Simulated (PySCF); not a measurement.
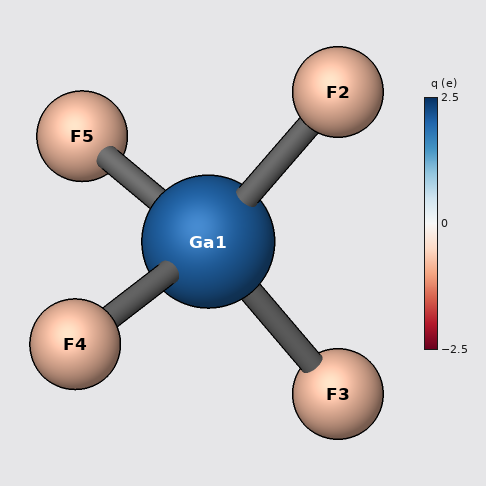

Atoms are coloured by their atomic polar tensor charges. Charge −1, singlet. The computed structure is the end point of a PBE0/def2-SVPD optimisation. Properties computed with RKS-based PBE0, Ga def2-SVPD, F def2-SVPD; non-relativistic; density fitting (PySCF 2.14.0).

List the atomic polar tensor charges.

| atom | value (e) |
| --- | --- |
| Ga1 | 2.01 |
| F2 | −0.75 |
| F3 | −0.75 |
| F4 | −0.75 |
| F5 | −0.75 |

Run time: the PySCF run behind this (5 atoms in its input) took 31 s of wall time on 4 threads (processor not recorded).
